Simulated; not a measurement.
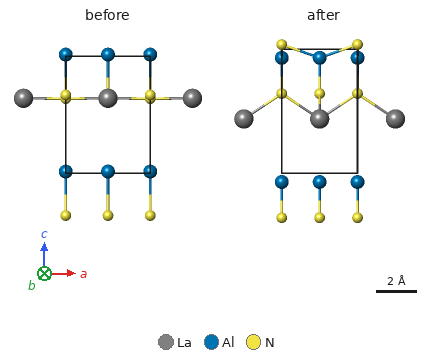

The structure of a crystal of LaAl2N3 (a generated structure, set up in P4mm) (coarse preliminary run) before (left) and after (right) a relaxation, at one scale.

Style: ball-and-stick. Shown: the cell of the calculation, along the b axis.

All numbers below come from DFT PBE, scalar-relativistic, plane waves, PAW. (plane-wave cutoff 420 eV; k-point mesh 4 × 4 × 4; occupations gaussian; smearing width 0.1 eV; no spin polarisation; cell and atoms relaxed; force threshold 0.04 eV/Å; at most 70 steps)

### Summarise the run.

The energy falls by 1410 meV per atom in 17 accepted moves (18 points after the start). Largest force component: 2.6 eV/Å at the start, 0.0056 eV/Å at the end. The pressure goes from 7.66 to −0.01 GPa. At 1 point the geometry stayed and the basis and grid were re-selected for the new cell (energy shift of 0.3 meV per atom at most each time). An N atom moves most relative to the cell: 2.32 Å along +c. By element the largest moves are N 2.32 Å, La 1.29 Å, Al 0.54 Å. Cell: a = b 4.302 → 3.860 Å (−10.3 %), c 5.956 → 6.324 Å (+6.2 %). Volume −14.6 %. Near-neighbour distances that change, for instance: Al–N 2.974 → 2.045 Å, Al–La 3.097 → 3.664 Å, Al–N 2.243 → 1.822 Å, La–N 2.151 → 2.323 Å. New bonds form: Al–N (2.97 → 2.04 Å). Among the angles between lasting bonds that change: N–La–N 179.2° → 112.4°, La–N–La 179.2° → 112.4°, La–N–Al 89.6° → 123.8°. The space group stays P4mm (No. 99).

Time and hardware: the PBE cell relaxation behind this (6 atoms in its input) took 73 s of wall time on one thread of Intel Xeon Platinum 8488C (Sapphire Rapids), with a peak memory of 0.43 GiB. The command was `dft run input.yaml --threads 1 --pin off --max-ram 2560MiB --backend cpu --events-out ev --progress --plain --runs-dir out`. The host was shared with other jobs. The program was a development build.
